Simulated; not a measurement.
**Geometry relaxation, with input and output: C$_{4}$H$_{11}$NSi (part 2 of 2)**

C$_{4}$H$_{11}$NSi, SMILES C=CCN(C)[SiH3]; RKS PBE-D4/def2-SVP. The geometry: force-field start.

Geometry of the input (Å):
```
C  -0.5548  -0.8276  -2.6141
C  -0.4977  0.1748  -1.6989
C  0.5228  0.2120  -0.6354
N  0.0481  0.3548  0.7237
C  -0.7339  -0.9012  1.0700
Si 0.8463  1.2173  1.9472
H  0.1037  -1.6256  -2.6513
H  -1.3477  -0.7229  -3.3832
H  -1.1934  1.0244  -1.6668
H  1.1895  1.0807  -0.8305
H  1.2043  -0.6668  -0.6525
H  -0.0220  -1.7250  1.2335
H  -1.3443  -0.7456  2.0081
H  -1.5079  -1.1645  0.3546
H  2.0336  0.3733  2.3006
H  1.2617  2.5464  1.4111
H  -0.0273  1.3952  3.1238
```

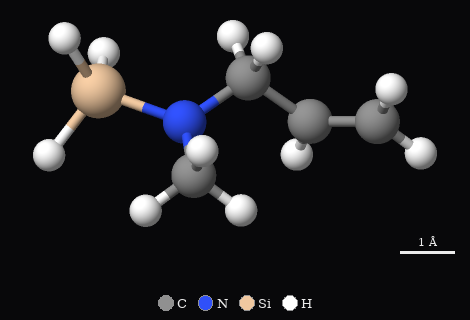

Figure 1. The geometry at step 10 of the log (ball-and-stick view, seen at a tilt).

## Trajectory as extended XYZ, continued
```
17
Properties=species:S:1:pos:R:3:forces:R:3 step=5 energy=-13675.89293
C    -0.5997   -0.7676   -2.6591    0.1899  -0.1532  -0.1271
C    -0.5016    0.1562   -1.6915    0.0261   0.1582   0.0335
C     0.5784    0.1949   -0.6405   -0.1458  -0.1536   0.1507
N     0.0295    0.2633    0.7127    0.0196  -0.0377   0.0618
C    -0.7445   -0.9021    1.1208    0.0498   0.0279  -0.0789
Si    0.8601    1.1936    1.9419    0.0444   0.0091   0.0766
H     0.0959   -1.6303   -2.6941   -0.0430   0.1750  -0.0857
H    -1.3346   -0.6768   -3.4743   -0.1268  -0.1280   0.1077
H    -1.2466    0.9700   -1.6270    0.0672   0.0967  -0.0704
H     1.2059    1.1028   -0.7972   -0.0407  -0.0408  -0.0559
H     1.2551   -0.6884   -0.7796    0.0109   0.0209   0.0027
H    -0.1252   -1.8296    1.2228   -0.0176   0.0060   0.0069
H    -1.2387   -0.7119    2.0951    0.0056  -0.0144   0.0010
H    -1.5391   -1.1220    0.3753   -0.0137  -0.0047   0.0084
H     2.1004    0.5339    2.5224   -0.0262   0.0336  -0.0109
H     1.2848    2.5015    1.3310   -0.0042  -0.0075  -0.0077
H    -0.0991    1.4123    3.0811    0.0046   0.0124  -0.0127
17
Properties=species:S:1:pos:R:3:forces:R:3 step=6 energy=-13675.90800
C    -0.5927   -0.7412   -2.6831    0.0161  -0.0523   0.0128
C    -0.4955    0.1575   -1.6893    0.0109   0.0154   0.0662
C     0.5801    0.1665   -0.6294    0.0573   0.0434   0.0267
N     0.0509    0.2298    0.7337   -0.0136  -0.0404  -0.0993
C    -0.7410   -0.9268    1.1280    0.0189  -0.0336   0.0123
Si    0.8571    1.2039    1.9496   -0.0697   0.0414  -0.0720
H     0.1177   -1.5837   -2.7675   -0.0157   0.0583  -0.0054
H    -1.3776   -0.6700   -3.4528   -0.0010  -0.0135   0.0189
H    -1.2328    0.9773   -1.6122   -0.0034   0.0261  -0.0081
H     1.2160    1.0681   -0.7923   -0.0279  -0.0264   0.0260
H     1.2552   -0.7145   -0.7823   -0.0278  -0.0288   0.0111
H    -0.1401   -1.8730    1.1914   -0.0560   0.0825  -0.0008
H    -1.2052   -0.7525    2.1222    0.0173  -0.0261  -0.0551
H    -1.5625   -1.1119    0.3975    0.0608   0.0207   0.0648
H     2.0819    0.5820    2.5858    0.0284  -0.0278   0.0208
H     1.2872    2.4817    1.2865    0.0362   0.0177  -0.0323
H    -0.1178    1.5067    3.0540   -0.0310  -0.0567   0.0135
17
Properties=species:S:1:pos:R:3:forces:R:3 step=7 energy=-13675.90984
C    -0.6018   -0.7200   -2.6788   -0.0149  -0.0003   0.0254
C    -0.4832    0.1616   -1.6709   -0.0185  -0.0683  -0.1249
C     0.6054    0.1365   -0.6318    0.0787   0.0279   0.0404
N     0.0865    0.1949    0.7290   -0.0564   0.0056   0.0474
C    -0.7335   -0.9370    1.1300    0.0159  -0.0144   0.0094
Si    0.8398    1.2147    1.9337    0.0398   0.0399  -0.0152
H     0.1014   -1.5649   -2.7870   -0.0008   0.0409  -0.0013
H    -1.3953   -0.6321   -3.4373   -0.0156  -0.0072   0.0158
H    -1.2107    0.9867   -1.5644   -0.0019   0.0223  -0.0206
H     1.2555    1.0261   -0.7903    0.0093   0.0303   0.0180
H     1.2654   -0.7522   -0.7982   -0.0293  -0.0561  -0.0068
H    -0.1609   -1.8973    1.2012   -0.0179   0.0418  -0.0147
H    -1.1900   -0.7431    2.1223   -0.0006  -0.0231  -0.0042
H    -1.5629   -1.1012    0.4066    0.0181  -0.0147   0.0076
H     2.0781    0.6450    2.5941    0.0236  -0.0183   0.0256
H     1.2460    2.4953    1.2581    0.0089   0.0149  -0.0201
H    -0.1588    1.4868    3.0237   -0.0383  -0.0215   0.0183
17
Properties=species:S:1:pos:R:3:forces:R:3 step=8 energy=-13675.90391 accepted=F
C    -0.6170   -0.7249   -2.6768    0.0461   0.0134   0.0141
C    -0.4865    0.1729   -1.6871    0.3192   0.0729   0.3561
C     0.6098    0.1449   -0.6200   -0.4496   0.0168  -0.4984
N     0.0678    0.2146    0.7313    0.0689  -0.0120  -0.0436
C    -0.7224   -0.9393    1.1297   -0.0140  -0.0421  -0.0091
Si    0.8405    1.2249    1.9346   -0.0411  -0.0232   0.0746
H     0.0973   -1.5595   -2.7833   -0.0404  -0.0414   0.0127
H    -1.4213   -0.6521   -3.4245    0.0028   0.0096  -0.0291
H    -1.1983    1.0143   -1.5950   -0.0228  -0.0324   0.0073
H     1.2677    1.0278   -0.7803    0.0273  -0.0147   0.0204
H     1.2381   -0.7647   -0.7955    0.0570  -0.0037   0.0982
H    -0.1189   -1.8791    1.2049   -0.0130   0.0083  -0.0217
H    -1.1996   -0.7729    2.1167    0.0271   0.0604   0.0137
H    -1.5383   -1.1292    0.3974    0.0269  -0.0130  -0.0013
H     2.0537    0.6175    2.6129    0.0132   0.0191  -0.0058
H     1.2797    2.4986    1.2628   -0.0100  -0.0321  -0.0069
H    -0.1714    1.5059    3.0120    0.0024   0.0138   0.0188
17
Properties=species:S:1:pos:R:3:forces:R:3 step=9 energy=-13675.91247
C    -0.6068   -0.7220   -2.6771    0.0005  -0.0190   0.0009
C    -0.4812    0.1679   -1.6787    0.0335  -0.0071   0.0248
C     0.6051    0.1407   -0.6299   -0.0191   0.0112  -0.0543
N     0.0782    0.2050    0.7286   -0.0229  -0.0060   0.0027
C    -0.7293   -0.9360    1.1296    0.0085  -0.0139  -0.0024
Si    0.8396    1.2184    1.9350    0.0084   0.0079   0.0107
H     0.0964   -1.5671   -2.7814   -0.0148   0.0172   0.0020
H    -1.4045   -0.6393   -3.4317   -0.0031  -0.0004   0.0006
H    -1.2024    0.9999   -1.5804   -0.0040   0.0076  -0.0119
H     1.2619    1.0259   -0.7867    0.0113   0.0066   0.0123
H     1.2521   -0.7587   -0.7928   -0.0039  -0.0186   0.0101
H    -0.1447   -1.8883    1.1998   -0.0061   0.0197  -0.0075
H    -1.1909   -0.7514    2.1211    0.0037  -0.0031  -0.0014
H    -1.5539   -1.1117    0.4038    0.0084  -0.0066   0.0038
H     2.0733    0.6376    2.5989    0.0045   0.0000   0.0046
H     1.2532    2.4970    1.2581    0.0002   0.0029   0.0024
H    -0.1651    1.4820    3.0238   -0.0051   0.0015   0.0025
17
Properties=species:S:1:pos:R:3:forces:R:3 step=10 energy=-13675.91314
C    -0.6126   -0.7242   -2.6732    0.0071  -0.0154   0.0033
C    -0.4782    0.1731   -1.6826    0.0338   0.0143   0.0338
C     0.6056    0.1430   -0.6305   -0.0302  -0.0011  -0.0549
N     0.0729    0.2111    0.7263   -0.0044  -0.0093  -0.0003
C    -0.7253   -0.9367    1.1266    0.0048  -0.0088  -0.0017
Si    0.8369    1.2198    1.9359   -0.0006   0.0094   0.0188
H     0.0839   -1.5755   -2.7708   -0.0173   0.0100   0.0024
H    -1.4102   -0.6408   -3.4276   -0.0011  -0.0002  -0.0029
H    -1.1913    1.0134   -1.5930   -0.0003  -0.0019  -0.0067
H     1.2691    1.0239   -0.7849    0.0058  -0.0041   0.0044
H     1.2447   -0.7634   -0.7885    0.0038   0.0028   0.0095
H    -0.1316   -1.8829    1.1964    0.0005   0.0046  -0.0024
H    -1.1898   -0.7575    2.1175    0.0017   0.0022   0.0006
H    -1.5464   -1.1206    0.3993    0.0008  -0.0011   0.0010
H     2.0701    0.6356    2.5996   -0.0058   0.0010  -0.0030
H     1.2525    2.5010    1.2648   -0.0028  -0.0032   0.0003
H    -0.1695    1.4805    3.0245    0.0042   0.0009  -0.0022
17
Properties=species:S:1:pos:R:3:forces:R:3 step=11 energy=-13675.91373
C    -0.6226   -0.7231   -2.6665   -0.0020  -0.0034   0.0182
C    -0.4697    0.1833   -1.6865    0.0093   0.0098   0.0136
C     0.6107    0.1417   -0.6320   -0.0117  -0.0024  -0.0309
N     0.0727    0.2121    0.7232    0.0052  -0.0094   0.0026
C    -0.7173   -0.9417    1.1226    0.0002  -0.0005  -0.0007
Si    0.8292    1.2240    1.9357   -0.0067  -0.0039   0.0096
H     0.0559   -1.5895   -2.7543   -0.0090   0.0080   0.0002
H    -1.4209   -0.6340   -3.4198    0.0036   0.0020  -0.0033
H    -1.1682    1.0372   -1.6057    0.0124  -0.0117  -0.0068
H     1.2850    1.0153   -0.7818   -0.0016  -0.0088   0.0001
H     1.2399   -0.7725   -0.7862    0.0021   0.0165   0.0033
H    -0.1157   -1.8825    1.1913    0.0053  -0.0070   0.0016
H    -1.1833   -0.7673    2.1136   -0.0006   0.0041   0.0024
H    -1.5364   -1.1321    0.3950   -0.0045   0.0017  -0.0025
H     2.0615    0.6424    2.6041   -0.0060   0.0059  -0.0061
H     1.2421    2.5068    1.2658   -0.0020  -0.0054   0.0038
H    -0.1820    1.4795    3.0213    0.0059   0.0045  -0.0053
17
Properties=species:S:1:pos:R:3:forces:R:3 step=12 energy=-13675.91396
C    -0.6417   -0.7224   -2.6529    0.0282   0.0481  -0.0106
C    -0.4588    0.1954   -1.6880   -0.0151   0.0114  -0.0310
C     0.6195    0.1367   -0.6340    0.0145  -0.0068   0.0070
N     0.0782    0.2059    0.7204    0.0121  -0.0015   0.0206
C    -0.7061   -0.9522    1.1185   -0.0018   0.0064  -0.0012
Si    0.8173    1.2287    1.9349   -0.0026  -0.0018  -0.0115
H     0.0170   -1.6046   -2.7353   -0.0222  -0.0027   0.0191
H    -1.4340   -0.6171   -3.4108   -0.0045  -0.0102   0.0134
H    -1.1308    1.0726   -1.6217    0.0181  -0.0424   0.0013
H     1.3064    1.0015   -0.7779   -0.0131  -0.0091  -0.0017
H     1.2378   -0.7850   -0.7878   -0.0044   0.0190  -0.0045
H    -0.0987   -1.8890    1.1869    0.0057  -0.0122   0.0034
H    -1.1734   -0.7808    2.1094   -0.0022   0.0030   0.0039
H    -1.5240   -1.1469    0.3908   -0.0062   0.0017  -0.0055
H     2.0515    0.6619    2.6121   -0.0109   0.0013  -0.0002
H     1.2244    2.5126    1.2637   -0.0027  -0.0026  -0.0006
H    -0.2037    1.4824    3.0115    0.0072  -0.0017  -0.0020
17
Properties=species:S:1:pos:R:3:forces:R:3 step=13 energy=-13675.91418
C    -0.6479   -0.7172   -2.6483   -0.0228  -0.0045   0.0406
C    -0.4488    0.2054   -1.6912   -0.0212   0.0100  -0.0309
C     0.6275    0.1355   -0.6358    0.0197   0.0019   0.0079
N     0.0839    0.2005    0.7182    0.0121   0.0030   0.0192
C    -0.6992   -0.9593    1.1136   -0.0010   0.0068  -0.0033
Si    0.8102    1.2309    1.9341   -0.0030  -0.0014  -0.0159
H    -0.0147   -1.6198   -2.7147   -0.0052   0.0356  -0.0029
H    -1.4478   -0.6112   -3.3984    0.0165   0.0023  -0.0002
H    -1.1086    1.0926   -1.6293    0.0333  -0.0455  -0.0083
H     1.3196    0.9970   -0.7743   -0.0134  -0.0088   0.0012
H     1.2415   -0.7883   -0.7924   -0.0066   0.0129  -0.0043
H    -0.0899   -1.8950    1.1827    0.0015  -0.0073   0.0021
H    -1.1687   -0.7895    2.1038   -0.0009   0.0022   0.0022
H    -1.5158   -1.1546    0.3844   -0.0022   0.0011  -0.0040
H     2.0430    0.6733    2.6210   -0.0081  -0.0019   0.0004
H     1.2144    2.5151    1.2623   -0.0010  -0.0016  -0.0043
H    -0.2176    1.4844    3.0040    0.0022  -0.0047   0.0005
17
Properties=species:S:1:pos:R:3:forces:R:3 step=14 energy=-13675.91440
C    -0.6461   -0.7190   -2.6487   -0.0013  -0.0080   0.0000
C    -0.4518    0.2017   -1.6896   -0.0128   0.0068   0.0001
C     0.6261    0.1363   -0.6355    0.0100   0.0034   0.0011
N     0.0849    0.2002    0.7193    0.0063   0.0012   0.0101
C    -0.7019   -0.9569    1.1148    0.0001   0.0038  -0.0023
Si    0.8134    1.2301    1.9337   -0.0054  -0.0097  -0.0048
H    -0.0035   -1.6141   -2.7213   -0.0084   0.0206   0.0019
H    -1.4437   -0.6137   -3.4010    0.0040  -0.0022   0.0040
H    -1.1178    1.0828   -1.6237    0.0176  -0.0188  -0.0067
H     1.3137    1.0008   -0.7758   -0.0064  -0.0042   0.0021
H     1.2440   -0.7844   -0.7938   -0.0035   0.0050  -0.0015
H    -0.0961   -1.8951    1.1848    0.0000  -0.0017   0.0007
H    -1.1714   -0.7849    2.1046    0.0000   0.0006   0.0006
H    -1.5189   -1.1497    0.3851    0.0001   0.0002  -0.0014
H     2.0440    0.6691    2.6211    0.0011   0.0025  -0.0027
H     1.2182    2.5133    1.2600    0.0014  -0.0015  -0.0001
H    -0.2122    1.4831    3.0057   -0.0029   0.0020  -0.0011
```

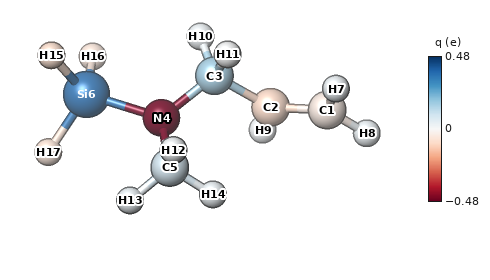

Figure 2. Mulliken charges, as the colour of each atom (ball-and-stick view, seen at a tilt; atoms are numbered from 1 in the order of the input; Mulliken charges depend strongly on the basis). By element: C −0.10 to +0.17, N −0.46, Si +0.37 and H −0.08 to +0.04 e.

## Key numbers

```json
{"quantity": "outcome", "value": "converged"}
{"quantity": "total energy", "value": "−13675.9144 eV"}
{"quantity": "mean-field energy", "value": "−13675.5292 eV"}
{"quantity": "dispersion energy", "value": "−0.3852 eV"}
{"quantity": "SCF solution under orbital rotations", "value": "stable"}
{"quantity": "largest force (length of the vector) at the end", "value": "0.027 eV/Å"}
{"quantity": "dipole moment", "value": "0.74 D"}
{"quantity": "wall time", "value": "32 s (CPU time 2 min)"}
{"quantity": "peak memory", "value": "0.2 GiB"}
```

Hardware: 4 threads of Arm Neoverse V1. The host was shared with other jobs. The program was a development build.
